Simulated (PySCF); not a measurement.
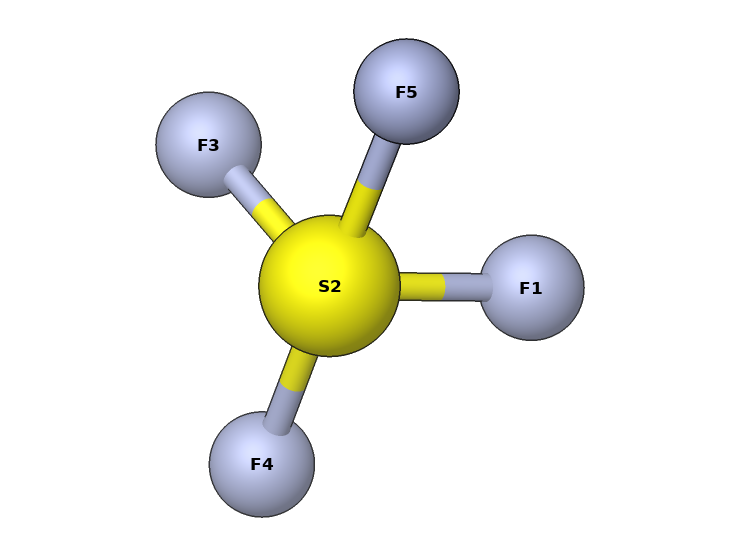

The computed structure is the end point of a PBE0-D3(BJ)/def2-SVP optimisation. No frequency run is at hand to confirm it as a minimum. Properties computed with delta-SCF UKS SCAN, unc-def2-TZVP on the ionised atom, pcseg-1 elsewhere, spin-free X2C (PySCF 2.14.0).

Give the core-electron binding energies (to vacuum; p and d levels without spin–orbit splitting) of F1 1s, S2 1s, S2 2p, F4 1s.

| atom | level | binding energy (eV) |
| --- | --- | --- |
| F1 | 1s | 694.9 |
| S2 | 1s | 2486.3 |
| S2 | 2p | 177.9 |
| F4 | 1s | 692.8 |

Time and hardware: the PySCF run behind this (5 atoms in its input) took 8.6 s of wall time on one thread of Arm Neoverse V1, with a peak memory of 0.46 GiB. The host was shared with other jobs, which can slow a run.
